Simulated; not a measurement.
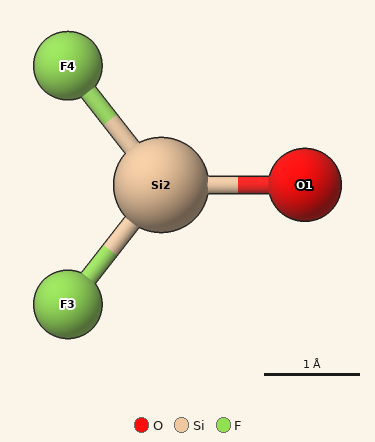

Figure 1. The structure as given in the input (ball-and-stick view, seen on its broad side; atoms are numbered from 1 in the order of the input). Bond lengths as drawn: F–Si 1.60 Å and O–Si 1.52 Å.

**SiOF$_{2}$: single-point calculation**

System: SiOF$_{2}$.
Method: HF/def2-SVP, RHF.

The geometry was optimised with B3LYP/def2-SVP.

### Output
```
Functional definition: HF
  name "HF"
  exchange = exact_x
  correlation = 0
549 factors; integrals over basis functions are off by at most 5.1e-4 eV
mean field evaluation 1: about -15300.5659 eV, gradient 4.9e1 eV
mean field evaluation 2: about -15300.6255 eV, gradient 4.9e1 eV
mean field evaluation 4: about -15305.0857 eV, gradient 4.0e0 eV
mean field evaluation 8: about -15305.1315 eV, gradient 3.5e-1 eV
mean field -15305.13279998 eV, -562.4532562075 hartree, gradient 2.2e-5 eV, S^2 0.000000; 0 other end points of the search recorded, 0 dependent functions left out
reference -15305.13279998 eV, -562.4532562075 hartree; 20, 20 occupied and 40, 40 virtual orbitals, 549 factors
Total energy: -15305.13279998 eV, -562.4532562075 hartree
```

This output came from the following input.

### Input
```yaml
crystal:
  periodic: [false, false, false]
  atoms:
    - symbol: O
      position_ang: [-0.274976, 0.177100, 1.609444]
    - symbol: Si
      position_ang: [0.238316, -0.328304, 0.274542]
    - symbol: F
      position_ang: [-0.407615, -1.439651, -0.670673]
    - symbol: F
      position_ang: [1.549275, 0.128455, -0.511912]
basis:
  gaussian: {orbitals: def2-SVP}
hamiltonian: {xc: hf}
```

Launch command:
```bash
dft run run.yaml --threads 1 --pin off --max-ram 3480MiB --events-out events.jsonl --progress --plain --runs-dir runs
```

### Results in brief

```tsv
quantity	value
outcome	converged
total energy	−562.453256 hartree
basis functions	60
SCF solution under orbital rotations	stable
hardware	1 thread of Arm Neoverse V1, 24 GiB of memory available, shared host
peak memory	0.084 GiB
```

The run behind this (4 atoms in its input) took 0.3 s of wall time on one thread of Arm Neoverse V1. The machine was shared, and the program was a development build.
